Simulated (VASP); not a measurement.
**Run report: HfH$_{14}$C$_{4}$N$_{2}$O$_{2}$, geometry relaxation (part 8 of 8)**

HfH$_{14}$C$_{4}$N$_{2}$O$_{2}$ (23 atoms in the cell); Kohn-Sham DFT of a periodic cell, PBE, VASP PAW PBE potentials, recommended, no spin polarisation (VASP 6.6.1); cutoff 520 eV, 1×1×1 k-mesh, Gaussian smearing of 0.01 eV. The run did not end well.

Geometry of the input (Å; fractional positions):
```
16.0000  0.0000  0.0000
0.0000  16.3000  0.0000
0.0000  0.0000  16.6000
Hf 0.5665  0.5022  0.4987
O  0.6368  0.5712  0.5666
O  0.6368  0.4331  0.4309
H  0.6808  0.5747  0.6059
H  0.6602  0.3797  0.4207
H  0.5778  0.5940  0.3347
H  0.4759  0.6343  0.3177
H  0.5447  0.6840  0.3864
H  0.3778  0.6228  0.3917
H  0.3747  0.5206  0.4295
H  0.3885  0.6045  0.4969
H  0.3853  0.4506  0.5022
H  0.3975  0.3485  0.5385
H  0.3678  0.4284  0.6058
H  0.4694  0.3627  0.6745
H  0.5663  0.3413  0.6261
H  0.5531  0.4344  0.6809
N  0.4925  0.5748  0.4274
N  0.4925  0.4296  0.5700
C  0.5248  0.6250  0.3624
C  0.4027  0.5811  0.4370
C  0.4052  0.4132  0.5530
C  0.5222  0.3894  0.6425
```

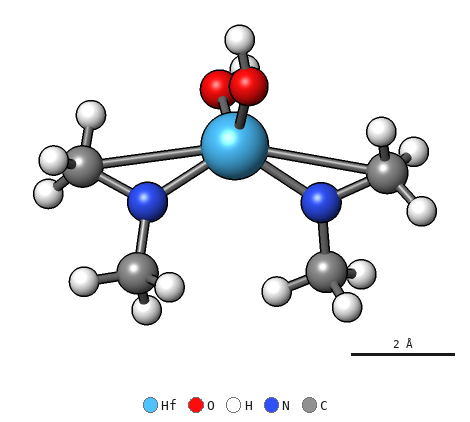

*The geometry at step 53 of the log (ball-and-stick view of the molecule without its box, seen at a tilt).*

Trajectory as extended XYZ, continued
```
23
Lattice="16.0000 0.0000 0.0000 0.0000 16.3000 0.0000 0.0000 0.0000 16.6000" Properties=species:S:1:pos:R:3:forces:R:3 step=47 energy=-131.31273
Hf    8.9324    8.1768    8.2950    0.0608  -0.0432   0.2120
O    10.0055    9.2095    9.5714   -0.1181  -0.1539  -0.2168
O    10.0847    7.1750    7.0908    0.2591  -0.2525  -0.0353
H    10.9234    9.4596    9.7129    0.1428   0.1057   0.0370
H    10.5183    6.3151    6.9680   -0.1490   0.2677   0.0331
H     9.4761    9.7213    5.8019   -0.0099  -0.0194   0.0441
H     7.9097   10.1174    5.0751    0.0457  -0.0216   0.0118
H     8.6136   11.1929    6.3191   -0.0348  -0.0055  -0.0467
H     6.1622   10.5958    6.5858   -0.0267  -0.0303   0.1160
H     5.7125    8.9065    6.8860    0.0592   0.0534  -0.0185
H     6.1285    9.9727    8.2474    0.0024   0.0077   0.0013
H     6.1273    6.9071    8.2721    0.0355  -0.0987   0.1513
H     6.4572    5.3706    9.1296   -0.0076   0.0527  -0.0350
H     5.7993    6.7749   10.0253   -0.0220  -0.0671  -0.0870
H     7.6150    6.1036   11.4431    0.0769   0.0584   0.0128
H     8.9744    5.4148   10.5091   -0.1429   0.0544   0.0513
H     9.1119    7.0534   11.2156   -0.0667  -0.1113  -0.0649
N     7.8048    9.3536    7.0629    0.0247   0.1400  -0.0084
N     7.8493    6.9556    9.5130   -0.1445  -0.0585  -0.0550
C     8.4778   10.1328    6.0252    0.0380  -0.0732  -0.0268
C     6.3995    9.7149    7.2089   -0.2182   0.0169   0.0040
C     6.5009    6.4744    9.2204    0.1271   0.1036  -0.0646
C     8.4159    6.3516   10.7215    0.0680   0.0747  -0.0159
23
Lattice="16.0000 0.0000 0.0000 0.0000 16.3000 0.0000 0.0000 0.0000 16.6000" Properties=species:S:1:pos:R:3:forces:R:3 step=50 energy=-131.32996
Hf    8.9363    8.1687    8.3047   -0.1803   0.0443  -0.1389
O    10.0033    9.2045    9.5678    0.2674   0.0021  -0.0320
O    10.0846    7.1773    7.0848    0.0007   0.2470   0.0731
H    10.9228    9.4792    9.6850   -0.1009   0.0430   0.0201
H    10.5134    6.3267    6.9681    0.1126  -0.2452  -0.0534
H     9.4844    9.7159    5.8327    0.0337  -0.0125   0.0370
H     7.9275   10.0824    5.0772    0.0229  -0.0314  -0.0200
H     8.5987   11.1936    6.3035   -0.0123  -0.0546  -0.0365
H     6.1726   10.6222    6.6027   -0.0195   0.0582   0.0500
H     5.7106    8.9364    6.8653    0.0129   0.0178   0.0122
H     6.1161    9.9836    8.2534    0.0118  -0.0511  -0.0484
H     6.1233    6.8804    8.2606    0.0956  -0.1306   0.2473
H     6.4691    5.3526    9.1364   -0.0185   0.0530  -0.0629
H     5.7930    6.7528   10.0191    0.0421  -0.0554  -0.1411
H     7.6233    6.1360   11.4562    0.0178   0.0631   0.0521
H     8.9456    5.4043   10.5146   -0.0753   0.0414   0.0679
H     9.1312    7.0539   11.1974   -0.0664  -0.1235  -0.1009
N     7.8027    9.3607    7.0790    0.0074   0.0829   0.0933
N     7.8448    6.9464    9.5075   -0.0683   0.0198   0.0146
C     8.4812   10.1232    6.0342    0.0053  -0.0153  -0.0174
C     6.3957    9.7332    7.2137   -0.0793  -0.0392   0.0837
C     6.5030    6.4580    9.2153   -0.0281   0.0606  -0.0642
C     8.4168    6.3580   10.7208    0.0186   0.0255  -0.0356
23
Lattice="16.0000 0.0000 0.0000 0.0000 16.3000 0.0000 0.0000 0.0000 16.6000" Properties=species:S:1:pos:R:3:forces:R:3 step=53 energy=-131.36440
Hf    8.9212    8.1587    8.3112    0.1105   0.2544  -0.0559
O    10.0218    9.1895    9.5560   -0.0441  -0.1349  -0.0538
O    10.0884    7.2045    7.0755    0.2687  -0.4525  -0.0522
H    10.9169    9.5379    9.6151    0.1066   0.1017   0.0326
H    10.5110    6.3339    6.9626   -0.2050   0.4029   0.0282
H     9.5112    9.7006    5.9173   -0.0970   0.1024   0.0481
H     7.9765    9.9869    5.0800   -0.0045  -0.0782   0.0422
H     8.5592   11.1870    6.2584    0.0535  -0.0435   0.0133
H     6.1978   10.6988    6.6518    0.0536  -0.0036   0.0769
H     5.7041    9.0136    6.8124    0.0112   0.0266   0.1186
H     6.0838   10.0052    8.2658   -0.0506  -0.1429   0.0850
H     6.1219    6.7996    8.2514   -0.0040   0.0382  -0.0919
H     6.4976    5.3136    9.1463   -0.0053  -0.2631  -0.0895
H     5.7820    6.6897    9.9865   -0.1530   0.0968   0.1738
H     7.6480    6.2286   11.4954   -0.1527   0.0732   0.0916
H     8.8643    5.3803   10.5367    0.0632  -0.0824   0.0417
H     9.1785    7.0453   11.1393   -0.0724  -0.1613  -0.1736
N     7.7944    9.3866    7.1341   -0.1166   0.2588  -0.2231
N     7.8323    6.9296    9.4958   -0.1542   0.0513   0.0827
C     8.4886   10.0997    6.0561    0.0418  -0.1748   0.0156
C     6.3872    9.7783    7.2334    0.0159   0.0392  -0.1848
C     6.5031    6.4109    9.2050    0.2348   0.0219  -0.0283
C     8.4102    6.3713   10.7138    0.0996   0.0697   0.1028
23
Lattice="16.0000 0.0000 0.0000 0.0000 16.3000 0.0000 0.0000 0.0000 16.6000" Properties=species:S:1:pos:R:3:forces:R:3 step=56 energy=-131.39044
Hf    8.9110    8.1648    8.3082    0.3079  -0.0293  -0.0317
O    10.0375    9.1738    9.5457    0.2761   0.0373  -0.0266
O    10.1002    7.2120    7.0690   -0.2822   0.3543   0.1644
H    10.9164    9.5841    9.5685   -0.2650  -0.0690   0.0161
H    10.5042    6.3483    6.9584    0.1085  -0.2539  -0.0478
H     9.5271    9.6941    5.9790   -0.0893   0.0992   0.0367
H     8.0109    9.9157    5.0838    0.0288  -0.0870   0.1254
H     8.5345   11.1777    6.2266    0.0990  -0.1114  -0.0153
H     6.2173   10.7541    6.6897    0.0345   0.0353   0.0337
H     5.6989    9.0677    6.7810    0.0583   0.0732   0.1341
H     6.0588   10.0120    8.2775   -0.0051  -0.2023  -0.0748
H     6.1219    6.7444    8.2417    0.0240   0.0509  -0.1059
H     6.5170    5.2766    9.1477    0.0533  -0.2652  -0.0486
H     5.7691    6.6493    9.9684   -0.0807   0.0634   0.1649
H     7.6597    6.2983   11.5267   -0.0824   0.0799  -0.0263
H     8.8102    5.3607   10.5553    0.0170   0.0269   0.0583
H     9.2098    7.0323   11.0901    0.0007  -0.1186  -0.1177
N     7.7825    9.4156    7.1657    0.0404   0.0737  -0.2554
N     7.8204    6.9238    9.4919    0.0167   0.1133   0.0501
C     8.4940   10.0784    6.0714   -0.0500   0.0368  -0.0879
C     6.3846    9.8119    7.2405   -0.2170   0.0878  -0.0044
C     6.5101    6.3744    9.2005   -0.0303   0.0703  -0.0914
C     8.4038    6.3800   10.7126    0.0369  -0.0658   0.1500
23
Lattice="16.0000 0.0000 0.0000 0.0000 16.3000 0.0000 0.0000 0.0000 16.6000" Properties=species:S:1:pos:R:3:forces:R:3 step=59 energy=-131.41439
Hf    8.9123    8.1698    8.3059    0.0076   0.0773   0.1596
O    10.0646    9.1593    9.5339   -0.1268  -0.1427  -0.0180
O    10.1007    7.2322    7.0687    0.0516  -0.3200  -0.0573
H    10.9045    9.6277    9.5222    0.1202   0.1187   0.0333
H    10.5010    6.3541    6.9524   -0.1412   0.3036   0.0179
H     9.5395    9.6920    6.0427   -0.1114   0.1268  -0.0200
H     8.0473    9.8401    5.0938   -0.0148  -0.0675   0.0106
H     8.5144   11.1623    6.1932    0.1184   0.0356  -0.0523
H     6.2379   10.8123    6.7289   -0.0406   0.0830   0.0129
H     5.6960    9.1254    6.7548   -0.0105   0.0429   0.0634
H     6.0339   10.0099    8.2845   -0.0306  -0.1607   0.0201
H     6.1233    6.6912    8.2271    0.0350   0.0481  -0.0768
H     6.5395    5.2306    9.1475    0.0789   0.0473   0.0037
H     5.7548    6.6102    9.9554    0.0455  -0.0076   0.0503
H     7.6701    6.3721   11.5548   -0.0273   0.0442  -0.0742
H     8.7556    5.3440   10.5772   -0.0251   0.0513   0.0783
H     9.2428    7.0147   11.0362    0.0013  -0.1461  -0.0108
N     7.7735    9.4442    7.1885   -0.0389  -0.1513  -0.0493
N     7.8122    6.9236    9.4899   -0.0715  -0.0697   0.0384
C     8.4962   10.0618    6.0817    0.0318  -0.0155  -0.0145
C     6.3726    9.8501    7.2495    0.1134   0.0197  -0.0651
C     6.5115    6.3385    9.1935   -0.0146  -0.0051  -0.0408
C     8.3958    6.3840   10.7179    0.0496   0.0877  -0.0094
```

What the run reported

- outcome: not converged
- electrons treated: 62
- free energy: −131.4144 eV
- Fermi energy: −4.384 eV
- gap on the k-point mesh: 3.66 eV
- final volume: 4329.28 Å³
- largest force (length of the vector) at the end: 0.335 eV/Å
- wall time: 87 min (CPU time 5.8 h)
- peak memory: 1.3 GiB

What went wrong

The run did not converge. Its last values aren't those of a finished run.

Hardware used: 4 MPI ranks of Intel Xeon 6975P-C (Granite Rapids). The host was shared with other jobs.
